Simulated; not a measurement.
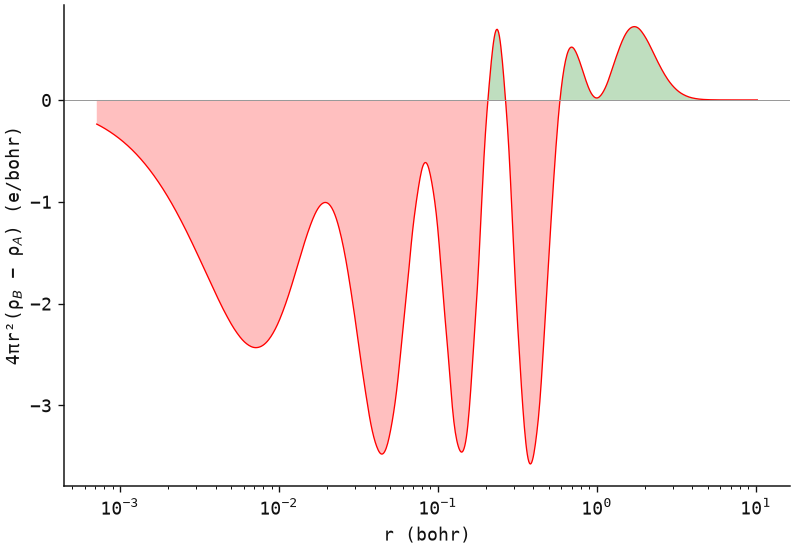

Two nuclei with the same 68 electrons, [Xe] 4f14, were computed: Lu³⁺; Yb²⁺. Level of theory: scalar-relativistic Kohn-Sham, PBE, spin-polarised, spherical densities, finite nucleus. Computed with the in-house radial solver.

The plot shows the radial density of run B less that of run A; on the logarithmic r axis, areas aren't charges.

### Assign A and B and describe the change of the density.

A is Lu³⁺; B is Yb²⁺. B holds 1.1 electrons more than A where the difference is positive (most at r = 1.7 bohr) and 1.1 electrons fewer where it is negative (most at r = 0.38 bohr), with no net change. The larger nuclear charge draws every shell in.

Of two timed runs behind this, the shorter took 10 s of wall time and the longer 12 s, on one thread (processor not recorded).
